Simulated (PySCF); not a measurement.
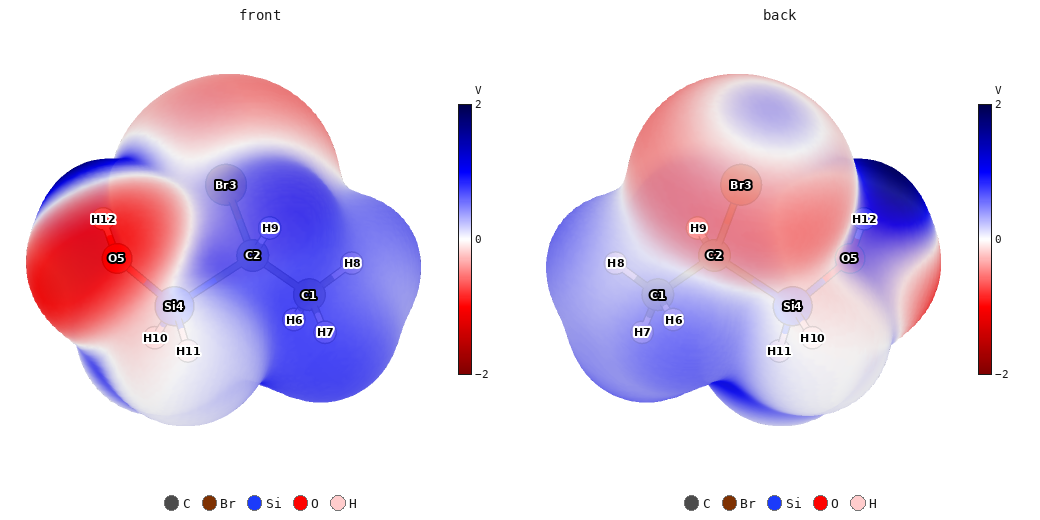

C$_{2}$H$_{7}$BrOSi. The electrostatic potential painted on the density surface at 0.001 e/bohr³, seen from the front and from behind; red is negative and blue positive.

Geometry: GFN2-xTB.

Computed with B3LYP/def2-SVPD, SCF density, gas phase (PySCF 2.14.0).

```tsv
atom	x (Å)	y (Å)	z (Å)
C	1.6707	-0.3519	-0.0014
C	0.4159	0.4673	0.2002
Br	0.3470	1.8996	-1.1733
Si	-1.2237	-0.5169	0.0520
O	-2.4857	0.4746	0.2419
H	1.6561	-0.8498	-0.9692
H	1.7239	-1.1148	0.7742
H	2.5684	0.2634	0.0555
H	0.4722	1.0179	1.1403
H	-1.2117	-1.1478	-1.2662
H	-1.3423	-1.4201	1.1850
H	-2.5897	1.2778	-0.2650
```

Where is the surface potential most negative and most positive?

Answer. The most negative region (about −1.1 V) lies over O5, the most positive (about +1.7 V) over H12. Br3 shows a σ-hole: about +0.3 V at the tip opposite its bond, against about −0.3 V on its flanks. O5 is a likely acceptor of a hydrogen bond.

The TDDFT B3LYP/def2-SVPD run behind this (12 atoms in its input) took 52 s of wall time on one thread of Arm Neoverse N1, with a peak memory of 0.79 GiB. The host was shared with other jobs, which can slow a run.
